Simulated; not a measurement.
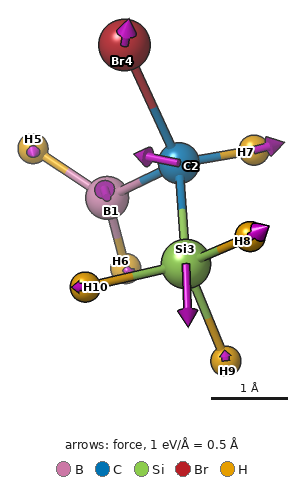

Starting geometry of CH$_{6}$BBrSi (coarse preliminary run) with the computed forces as purple arrows. A ball-and-stick model, seen from a free direction.

The start comes from a force field.

These are results of RKS PBE-D4/def2-SVP, not measurements.

Input
```yaml
crystal:
  periodic: [false, false, false]
  atoms:
    - {symbol: B, position_ang: [-0.652100, 1.275700, -0.442900]}
    - {symbol: C, position_ang: [-0.616900, -0.262300, -0.314400]}
    - {symbol: Si, position_ang: [0.853900, -0.716600, 0.687600]}
    - {symbol: Br, position_ang: [-0.403400, -1.069000, -2.065000]}
    - {symbol: H, position_ang: [-0.666700, 1.829500, -1.535000]}
    - {symbol: H, position_ang: [-0.818200, 2.008900, 0.508500]}
    - {symbol: H, position_ang: [-1.499400, -0.630600, 0.198000]}
    - {symbol: H, position_ang: [0.994200, -2.163500, 0.830200]}
    - {symbol: H, position_ang: [0.786200, -0.093300, 2.078600]}
    - {symbol: H, position_ang: [2.105500, -0.230000, 0.057300]}
basis:
  gaussian: {orbitals: def2-SVP}
hamiltonian: {xc: pbe, dispersion: d4}
relax: {f_tol: 0.03, max_steps: 200}
```

Command:
```bash
dft run in.yaml --threads 4 --pin off --events-out ev --progress --plain --max-ram 10444MiB
```

What follows when this structure is relaxed?

It isn't relaxed: the largest force vector, on Si3, is 1.78 eV/Å. The final displacements have little in common with the starting forces (cosine between the two patterns 0.27). After 7 geometry steps the energy has fallen by 25.2 kJ/mol. Largest force component: 1.3 eV/Å at the start, 0.022 eV/Å at the end. The atom that moves furthest after the best rigid fit is H5 (0.46 Å). By element the largest moves are H 0.46 Å, Br 0.22 Å, C 0.08 Å, Si 0.08 Å, B 0.04 Å. Among the contacts that change: C2–Si3 1.837 → 1.936 Å, Si3–H8 1.461 → 1.500 Å, C2–Br4 1.939 → 1.974 Å, C2–H7 1.085 → 1.109 Å. Among the angles between lasting bonds that change: B1–C2–Br4 110.0° → 117.2°, C2–B1–H6 122.7° → 117.4°, H5–B1–H6 115.1° → 120.2°. Among other motions, groups turn about B1–C2 by about 20°. Cost: 11 s on 4 threads of Arm Neoverse V1, with other jobs on the host.
